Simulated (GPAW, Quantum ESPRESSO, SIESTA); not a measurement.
# In-plane stress of rocksalt TaN under biaxial strain, GPAW plane waves, PBE

Calculated with GPAW 26.7.0: PBE; plane waves, PAW, 900 eV; k-mesh 7×7×7. The first two cell vectors are strained alike from typed lattice constants; the third vector's length and the atoms are relaxed. The geometries are those relaxed at QE, PBE. The typed cell isn't stress-free: at zero strain the reference's in-plane stress is -0.8 GPa, compression positive.

| in-plane strain (%) | in-plane stress (GPa, compression positive) |
| --- | --- |
| -4 | 40.98 |
| -3 | 29.33 |
| -2 | 18.55 |
| -1 | ? |
| 0 | -0.2761 |
| +1 | -8.071 |
| +2 | -14.73 |
| +3 | -20.17 |
| +4 | -24.33 |

Task: Fit a second-order form in the logarithmic strain to the rows given and interpolate to the withheld row.

Worked fit:

With u = ln[(1 + ε)/(1 + ε0)], counted from the row at ε0 = +0 % where y0 = -0.2761, a second-order form y = y0 + a u + b u² makes v = (y − y0)/u a line in u.

```
         u         v
-0.0408220  -1010.63
-0.0304592  -971.992
-0.0202027  -931.860
0.00995033  -783.381
 0.0198026  -729.898
 0.0295588  -673.028
 0.0392207  -613.296
```

With n = 7: mean u = 0.00100694, mean v = -816.298, Σ(u − ū)² = 0.0058984, Σ(u − ū)(v − v̄) = 29.245. Slope b = 29.245 / 0.0058984 = 4958.2; intercept a = v̄ − b ū = -821.29.

At the withheld row u = -0.01005, v = a + b u = -871.1, and y = y0 + u v.

Prediction at -1: 8.479 GPa. The run gave 8.63 GPa, so the fit is low by 0.15 GPa (1.7 % of the value).

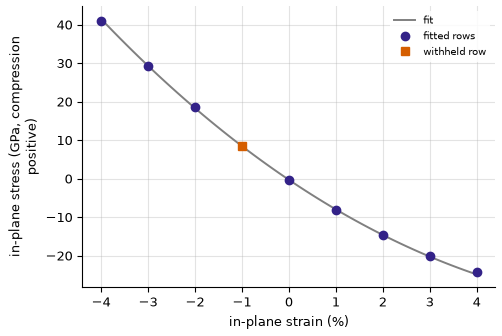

The fit, the rows that it rests on and the withheld row.

The first-order term gives a biaxial modulus of 821 GPa at ε0. The second-order term makes up 5.7 % of v at the withheld row. Among the rows given, the largest miss of the fit is at -4, by 0.53 GPa (0.82 % of the range of the table).

Limits: The nuclei are static. The DFT runs use Fermi–Dirac occupations of width 0.1 eV, and energies are free energies. Rocksalt TaN is a high-temperature or thin-film form, not the ground state.

Wall times in the study that this comes from, which may hold more runs than are used here (PBE, TaN, 8 atoms, k-mesh 7×7×7), all on 2 MPI ranks of AMD EPYC 7B13 (Zen 3), shared host:

| program | run | runs | wall time |
| --- | --- | --- | --- |
| Quantum ESPRESSO's pw.x | cell relaxation | 9 | 3 to 16 min each |
| Quantum ESPRESSO's pw.x | SCF | 1 | 66 s |

[Logs are printed without paths, hosts, clocks, repeated set-up lines and the standing remarks that a program may print on its own settings, such as how far it seeks lower states.]

[Hosts, paths, dates, database ids (printed as entryN), source tags and the programs' standing remarks are cut or masked in the printed files.]

[This study's Quantum ESPRESSO runs used version 7.5.]
